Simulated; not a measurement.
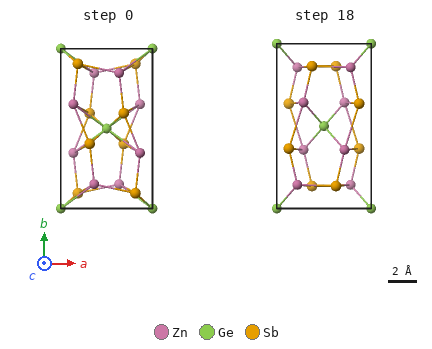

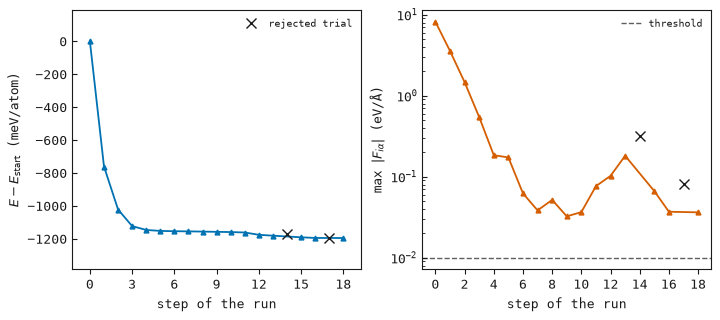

First and last geometry of a relaxation of crystalline Zn2GeSb2 (built on the K2ZnO2-72 type type), with the history of the run. Style: ball-and-stick. Shown: the conventional cell (2 times the calculation's cell), along the c axis. Lengths and directions refer to the drawn axes.

All numbers below come from an electronic-structure code, DFT, PBEsol, plane waves, PAW. (plane-wave cutoff 420 eV; k-point mesh 6 × 6 × 6; occupations fermi dirac; smearing width 0.03 eV; no spin polarisation; cell and atoms relaxed; force threshold 0.01 eV/Å; at most 120 steps)

Question: What do the curves and the structures tell?

Answer: The run was cut off at its time limit before the relaxation converged, so the last structure is only a point on the way. The largest moves relative to the cell, 1.35 Å, are those of Sb atoms. Largest moves by element: Sb 1.35 Å, Zn 1.00 Å. Ge stays in place. The volume changes by −2.8 %, with a 6.576 → 6.767 Å (+2.9 %), b 11.481 → 11.834 Å (+3.1 %), c 5.921 → 5.428 Å (−8.3 %). Some distances before and after: Sb–Sb 5.080 → 3.214 Å, Ge–Sb 2.213 → 3.288 Å, Ge–Zn 3.312 → 2.627 Å, Sb–Zn 3.077 → 3.479 Å. Bonds break, among them: Ge–Sb (2.21 → 3.29 Å). Among the angles between lasting bonds that change: Zn–Sb–Zn 66.8° → 111.1°, Sb–Zn–Sb 108.0° → 68.8°, Zn–Sb–Zn 84.1° → 101.4°. The space group stays Ibam (No. 72). After 16 accepted moves (18 points after the start) the energy has fallen by 1194 meV per atom. The largest force component goes from 8.2 to 0.036 eV/Å. The pressure goes from 28.20 to −0.29 GPa. The line search rejected the trial steps at points 14, 17 of the run.

Cost: the PBEsol relaxation behind this (10 atoms in its input) was stopped at its time limit after 5.7 min of wall time on 4 threads of Arm Neoverse V1, with a peak memory of 1.2 GiB. The command was `dft run input.yaml --threads 4 --pin off --max-ram 4608MiB --backend cpu --events-out ev --progress --plain --runs-dir out`. The host was shared, and the program was a development build.
